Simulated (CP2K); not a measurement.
# NEXAFS of pyrimidine from linear-response TDDFT, part 2 of 2

Wanted: line positions and strengths at the C K edge of pyrimidine.

CP2K 2026.2; core excitations of pyrimidine by linear-response TDDFT with core-valence separation.

So far. Step 2 (Relaxing the start structure): The optimisation converged. Bond lengths (Å): C1–C2 1.395, C1–C6 1.395, C2–N3 1.344, N3–C4 1.344, C4–N5 1.344, N5–C6 1.345, C–H 1.089 to 1.093.

## Step 4: GW2X correction, C K edge

Level of this step: core excitations by linear-response TDDFT with core-valence separation, all-electron GAPW, PBEh(45%), GW2X correction of the core level (CP2K).

Changed: GW2X switched on. The orbitals of the earlier run with this functional and basis are copied in, so most of the SCF is skipped.

run.inp

```
&GLOBAL
  PROJECT mol
  RUN_TYPE ENERGY
  PRINT_LEVEL LOW
  PREFERRED_DIAG_LIBRARY SCALAPACK
&END GLOBAL
&FORCE_EVAL
  &DFT
    BASIS_SET_FILE_NAME EMSL_BASIS_SETS
    POTENTIAL_FILE_NAME POTENTIAL
    AUTO_BASIS RI_XAS MEDIUM
    CHARGE 0
    &MGRID
      CUTOFF 300
      REL_CUTOFF 50
      NGRIDS 5
    &END MGRID
    &QS
      METHOD GAPW
    &END QS
    &POISSON
      PERIODIC NONE
      PSOLVER WAVELET
    &END POISSON
    &SCF
      SCF_GUESS RESTART
      EPS_SCF 1.0E-07
      MAX_SCF 60
    &END SCF
    &XC
      &XC_FUNCTIONAL
        &HYB_GGA_XC_PBEH
          _BETA 0.45
        &END HYB_GGA_XC_PBEH
      &END XC_FUNCTIONAL
      &HF
        FRACTION 0.45
        &MEMORY
          MAX_MEMORY 6000
        &END MEMORY
      &END HF
    &END XC
    &XAS_TDP
      &DONOR_STATES
        DEFINE_EXCITED BY_INDEX
        ATOM_LIST 1 2 4
        STATE_TYPES 1s 1s 1s
        N_SEARCH 6
        LOCALIZE
      &END DONOR_STATES
      TAMM_DANCOFF T
      N_EXCITED 30
      GRID C 150 200
      &KERNEL
        RI_REGION 3
        &XC_FUNCTIONAL
          &HYB_GGA_XC_PBEH
            _BETA 0.45
          &END HYB_GGA_XC_PBEH
        &END XC_FUNCTIONAL
        &EXACT_EXCHANGE
          FRACTION 0.45
        &END EXACT_EXCHANGE
      &END KERNEL
      &GW2X
      &END GW2X
    &END XAS_TDP
    &LOCALIZE
    &END LOCALIZE
  &END DFT
  &SUBSYS
    &CELL
      ABC 13 13 13
      PERIODIC NONE
    &END CELL
    &TOPOLOGY
      &CENTER_COORDINATES
      &END CENTER_COORDINATES
    &END TOPOLOGY
    &COORD
      C    -1.139485    0.081126    0.000788
      C    -0.494744   -1.155341   -0.039806
      N     0.844312   -1.267182   -0.042642
      C     1.523458   -0.108316   -0.001551
      N     1.016705    1.135180    0.043354
      C    -0.325568    1.213509    0.041990
      H    -2.225747    0.158982    0.000015
      H    -1.059858   -2.090239   -0.072004
      H     2.613680   -0.186573   -0.005260
      H    -0.752753    2.218854    0.075116
    &END COORD
    &KIND C
      BASIS_SET aug-cc-pVDZ
      POTENTIAL ALL
    &END KIND
    &KIND N
      BASIS_SET aug-cc-pVDZ
      POTENTIAL ALL
    &END KIND
    &KIND H
      BASIS_SET aug-cc-pVDZ
      POTENTIAL ALL
    &END KIND
  &END SUBSYS
&END FORCE_EVAL
```

On the command line:

```console
$ OMP_NUM_THREADS=4 cp2k.psmp -i run.inp -o run.out
```

Numbers of over 12 decimals in the logs are rounded to 6 here.

The log of the run:

```text
 [... SCF ...]
 Total energy:                                              -264.064412
 [...]
  # Start of calculations for donor state of type 1s for atom   2 of kind C
    The following localized MO(s) have been associated with the donor state(s)
    based on the overlap with the components of a minimal STO basis:
                                             Spin   MO index     overlap(sum)
                                                1          5          0.98739
    The next best overlap for spin 1 is 0.00000 for MO with index    1
    Mulliken population analysis retricted to the associated MO(s) yields:
                                                  Spin  MO index     charge
                                                     1         5      0.987
    - GW2X correction for donor MO with spin  1 and MO index    5:
                             iteration                convergence (eV)
                                     1                       11.161537
                                     2                        2.015604
                                     3                        0.025890
                                     4                        0.000004
      Final GW2X shift for this donor MO (eV):   5.899119
    Calculations done:
    First singlet XAS excitation energy (eV):                287.404547
    Ionization potentials for XPS (GW2X):                    293.612532
  # Start of calculations for donor state of type 1s for atom   4 of kind C
    The following localized MO(s) have been associated with the donor state(s)
    based on the overlap with the components of a minimal STO basis:
                                             Spin   MO index     overlap(sum)
                                                1          3          1.00060
    The next best overlap for spin 1 is 0.00000 for MO with index    1
    Mulliken population analysis retricted to the associated MO(s) yields:
                                                  Spin  MO index     charge
                                                     1         3      1.001
    - GW2X correction for donor MO with spin  1 and MO index    3:
                             iteration                convergence (eV)
[...]
Final GW2X shift for this donor MO (eV):   5.735863
    Calculations done:
    First singlet XAS excitation energy (eV):                287.721017
    Ionization potentials for XPS (GW2X):                    293.801199
  # Computing the RI 3-center Exchange integrals for batch    2(/   2) of 1 atoms of kind: C
  # Start of calculations for donor state of type 1s for atom   1 of kind C
    The following localized MO(s) have been associated with the donor state(s)
    based on the overlap with the components of a minimal STO basis:
                                             Spin   MO index     overlap(sum)
                                                1          6          0.98397
    The next best overlap for spin 1 is 0.00000 for MO with index    1
    Mulliken population analysis retricted to the associated MO(s) yields:
                                                  Spin  MO index     charge
                                                     1         6      0.983
    - GW2X correction for donor MO with spin  1 and MO index    6:
                             iteration                convergence (eV)
[...]
3                        0.027309
                                     4                        0.000004
      Final GW2X shift for this donor MO (eV):   5.820252
    Calculations done:
    First singlet XAS excitation energy (eV):                287.282087
    Ionization potentials for XPS (GW2X):                    292.528590
  !===========================================================================!
  !     End of TDDFPT driven X-rays absorption spectroscopy calculations      !
  !===========================================================================!
 ENERGY| Total FORCE_EVAL ( QS ) energy [hartree]           -262.710217
```

The job ended after 17 s (4 threads of Arm Neoverse V2, shared host; peak memory 2 GiB; 50 s of CPU time).

The closing ENERGY line (-262.710 Ha) differs from the SCF total energy (-264.064 Ha); it is printed after the GW2X step and isn't used here.

Against PBEh(45%) in aug-cc-pVDZ, the leading lines move by +5.82 eV (C1, to 287.28), +5.90 eV (C2, to 287.40) and +5.73 eV (C4, to 287.72).

```tsv
atom	GW2X shift (eV)	core ionisation energy (eV)	leading line (eV)	term value (eV)
C1	5.82	292.53	287.28	5.25
C2	5.90	293.61	287.40	6.21
C4	5.74	293.80	287.72	6.08
```

## Step 5: Another functional, C K edge

Changed: functional from PBEh(45%) to PBE0.

run.inp

```
&GLOBAL
  PROJECT mol
  RUN_TYPE ENERGY
  PRINT_LEVEL LOW
  PREFERRED_DIAG_LIBRARY SCALAPACK
&END GLOBAL
&FORCE_EVAL
  &DFT
    BASIS_SET_FILE_NAME EMSL_BASIS_SETS
    POTENTIAL_FILE_NAME POTENTIAL
    AUTO_BASIS RI_XAS MEDIUM
    CHARGE 0
    &MGRID
      CUTOFF 300
      REL_CUTOFF 50
      NGRIDS 5
    &END MGRID
    &QS
      METHOD GAPW
    &END QS
    &POISSON
      PERIODIC NONE
      PSOLVER WAVELET
    &END POISSON
    &SCF
      SCF_GUESS ATOMIC
      EPS_SCF 1.0E-07
      MAX_SCF 60
    &END SCF
    &XC
      &XC_FUNCTIONAL
        &HYB_GGA_XC_PBEH
        &END HYB_GGA_XC_PBEH
      &END XC_FUNCTIONAL
      &HF
        FRACTION 0.25
        &MEMORY
          MAX_MEMORY 6000
        &END MEMORY
      &END HF
    &END XC
    &XAS_TDP
      &DONOR_STATES
        DEFINE_EXCITED BY_INDEX
        ATOM_LIST 1 2 4
        STATE_TYPES 1s 1s 1s
        N_SEARCH 6
        LOCALIZE
      &END DONOR_STATES
      TAMM_DANCOFF T
      N_EXCITED 30
      GRID C 150 200
      &KERNEL
        RI_REGION 3
        &XC_FUNCTIONAL
          &HYB_GGA_XC_PBEH
          &END HYB_GGA_XC_PBEH
        &END XC_FUNCTIONAL
        &EXACT_EXCHANGE
          FRACTION 0.25
        &END EXACT_EXCHANGE
      &END KERNEL
    &END XAS_TDP
    &LOCALIZE
    &END LOCALIZE
  &END DFT
  &SUBSYS
    &CELL
      ABC 13 13 13
      PERIODIC NONE
    &END CELL
    &TOPOLOGY
      &CENTER_COORDINATES
      &END CENTER_COORDINATES
    &END TOPOLOGY
    &COORD
      C    -1.139485    0.081126    0.000788
      C    -0.494744   -1.155341   -0.039806
      N     0.844312   -1.267182   -0.042642
      C     1.523458   -0.108316   -0.001551
      N     1.016705    1.135180    0.043354
      C    -0.325568    1.213509    0.041990
      H    -2.225747    0.158982    0.000015
      H    -1.059858   -2.090239   -0.072004
      H     2.613680   -0.186573   -0.005260
      H    -0.752753    2.218854    0.075116
    &END COORD
    &KIND C
      BASIS_SET aug-cc-pVDZ
      POTENTIAL ALL
    &END KIND
    &KIND N
      BASIS_SET aug-cc-pVDZ
      POTENTIAL ALL
    &END KIND
    &KIND H
      BASIS_SET aug-cc-pVDZ
      POTENTIAL ALL
    &END KIND
  &END SUBSYS
&END FORCE_EVAL
```

The log of the run:

```text
 [... SCF ...]
 Total energy:                                              -264.049723
 [...]
  # Start of calculations for donor state of type 1s for atom   2 of kind C
    The following localized MO(s) have been associated with the donor state(s)
    based on the overlap with the components of a minimal STO basis:
                                             Spin   MO index     overlap(sum)
                                                1          5          0.98482
[...]
Mulliken population analysis retricted to the associated MO(s) yields:
                                                  Spin  MO index     charge
                                                     1         6      0.979
    Calculations done:
    First singlet XAS excitation energy (eV):                275.776909
  !===========================================================================!
  !     End of TDDFPT driven X-rays absorption spectroscopy calculations      !
  !===========================================================================!
 ENERGY| Total FORCE_EVAL ( QS ) energy [hartree]           -264.049723
```

It took 40 s on 4 threads; peak memory 2 GiB; 1.8 min of CPU time.

Against PBEh(45%) in aug-cc-pVDZ, the leading lines move by -5.68 eV (C1, to 275.78), -5.43 eV (C2, to 276.07) and -5.33 eV (C4, to 276.66); the strength of C1's goes from 0.0498 to 0.0369. The next line of C1 over the strength cut lies 2.22 eV higher, against 2.99.

## Step 6: Another basis, C K edge

Changed: basis from aug-cc-pVDZ to pc-1.

run.inp

```
&GLOBAL
  PROJECT mol
  RUN_TYPE ENERGY
  PRINT_LEVEL LOW
  PREFERRED_DIAG_LIBRARY SCALAPACK
&END GLOBAL
&FORCE_EVAL
  &DFT
    BASIS_SET_FILE_NAME EMSL_BASIS_SETS
    POTENTIAL_FILE_NAME POTENTIAL
    AUTO_BASIS RI_XAS MEDIUM
    CHARGE 0
    &MGRID
      CUTOFF 300
      REL_CUTOFF 50
      NGRIDS 5
    &END MGRID
    &QS
      METHOD GAPW
    &END QS
    &POISSON
      PERIODIC NONE
      PSOLVER WAVELET
    &END POISSON
    &SCF
      SCF_GUESS ATOMIC
      EPS_SCF 1.0E-07
      MAX_SCF 60
    &END SCF
    &XC
      &XC_FUNCTIONAL
        &HYB_GGA_XC_PBEH
          _BETA 0.45
        &END HYB_GGA_XC_PBEH
      &END XC_FUNCTIONAL
      &HF
        FRACTION 0.45
        &MEMORY
          MAX_MEMORY 6000
        &END MEMORY
      &END HF
    &END XC
    &XAS_TDP
      &DONOR_STATES
        DEFINE_EXCITED BY_INDEX
        ATOM_LIST 1 2 4
        STATE_TYPES 1s 1s 1s
        N_SEARCH 6
        LOCALIZE
      &END DONOR_STATES
      TAMM_DANCOFF T
      N_EXCITED 30
      GRID C 150 200
      &KERNEL
        RI_REGION 3
        &XC_FUNCTIONAL
          &HYB_GGA_XC_PBEH
            _BETA 0.45
          &END HYB_GGA_XC_PBEH
        &END XC_FUNCTIONAL
        &EXACT_EXCHANGE
          FRACTION 0.45
        &END EXACT_EXCHANGE
      &END KERNEL
    &END XAS_TDP
    &LOCALIZE
    &END LOCALIZE
  &END DFT
  &SUBSYS
    &CELL
      ABC 13 13 13
      PERIODIC NONE
    &END CELL
    &TOPOLOGY
      &CENTER_COORDINATES
      &END CENTER_COORDINATES
    &END TOPOLOGY
    &COORD
      C    -1.139485    0.081126    0.000788
      C    -0.494744   -1.155341   -0.039806
      N     0.844312   -1.267182   -0.042642
      C     1.523458   -0.108316   -0.001551
      N     1.016705    1.135180    0.043354
      C    -0.325568    1.213509    0.041990
      H    -2.225747    0.158982    0.000015
      H    -1.059858   -2.090239   -0.072004
      H     2.613680   -0.186573   -0.005260
      H    -0.752753    2.218854    0.075116
    &END COORD
    &KIND C
      BASIS_SET pc-1
      POTENTIAL ALL
    &END KIND
    &KIND N
      BASIS_SET pc-1
      POTENTIAL ALL
    &END KIND
    &KIND H
      BASIS_SET pc-1
      POTENTIAL ALL
    &END KIND
  &END SUBSYS
&END FORCE_EVAL
```

The log of the run:

```text
 [... SCF ...]
 Total energy:                                              -263.970039
 [...]
  # Start of calculations for donor state of type 1s for atom   2 of kind C
    The following localized MO(s) have been associated with the donor state(s)
    based on the overlap with the components of a minimal STO basis:
                                             Spin   MO index     overlap(sum)
                                                1          5          0.99857
[...]
Mulliken population analysis retricted to the associated MO(s) yields:
                                                  Spin  MO index     charge
                                                     1         6      0.998
    Calculations done:
    First singlet XAS excitation energy (eV):                281.093442
  !===========================================================================!
  !     End of TDDFPT driven X-rays absorption spectroscopy calculations      !
  !===========================================================================!
 ENERGY| Total FORCE_EVAL ( QS ) energy [hartree]           -263.970039
```

The job ended after 27 s (4 threads; peak memory 1.4 GiB).

Against PBEh(45%) in aug-cc-pVDZ, the leading lines move by -0.37 eV (C1, to 281.09), -0.33 eV (C2, to 281.17) and -0.30 eV (C4, to 281.69); the strength of C1's goes from 0.0498 to 0.0528. The next line of C1 over the strength cut lies 3.71 eV higher, against 2.99.

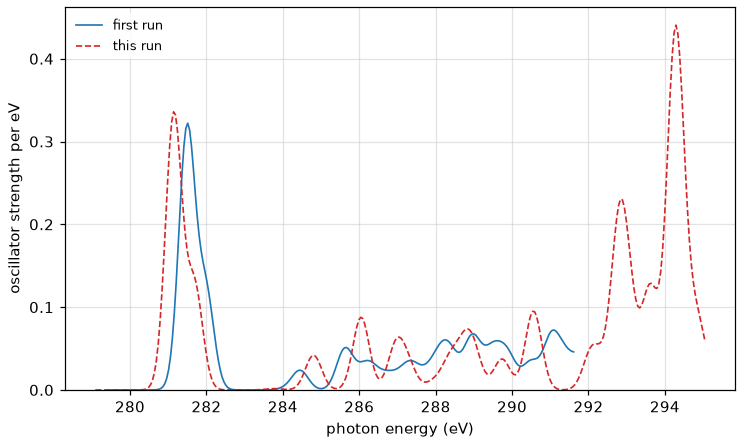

This run beside the first.

## Step 7: The C K edge level by level

```tsv
level	exact exchange (%)	C1 (eV)	C2 (eV)	C4 (eV)
PBE0	25	275.78	276.07	276.66
PBEh(45%)	45	281.46	281.50	281.99
PBEh(45%) + GW2X	45	287.28	287.40	287.72
```

Leading lines.

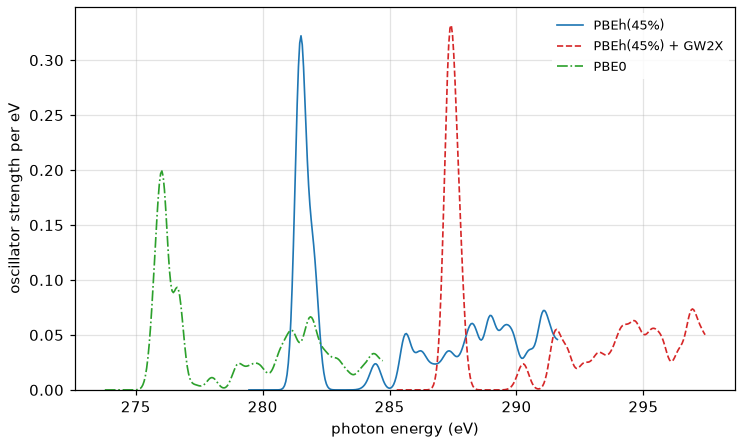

The spectrum at each level.

## Step 8: Summary of results

```
C 1s ionisation energy, PBEh(45%) + GW2X  : C1 292.53, C2 293.61 and C4 293.80 eV
C K edge, leading lines, PBEh(45%) + GW2X : C1 287.28 eV, C2 287.40 eV and C4 287.72 eV
```

At the C K edge the leading line of C1 moves from 275.8 eV (PBE0) to 281.5 eV (PBEh(45%)); with GW2X it lies at 287.3 eV (PBEh(45%)). At PBEh(45%) + GW2X the leading lines run from C1 (bonded to 2 C and H) to C4 (bonded to 2 N and H) over 0.44 eV. Lines are vertical, at one geometry, with no vibrational structure. GW2X ionisation energies and lines can be off by 1 to 2 eV either way, and a good line position may hide errors that cancel. These values hold no scalar relativity, about 0.1 eV for C 1s. Rydberg lines, and the discretised continuum above threshold, depend on the basis and the box.

[Banner, clock and machine lines of the logs are left out without a mark of their own.]

[Logs are printed without paths, hosts, clocks, repeated set-up lines and the standing remarks that a program may print on its own settings, such as how far it seeks lower states.]

[Hosts, paths, dates, database ids (printed as entryN), source tags and the programs' standing remarks are cut or masked in the printed files.]
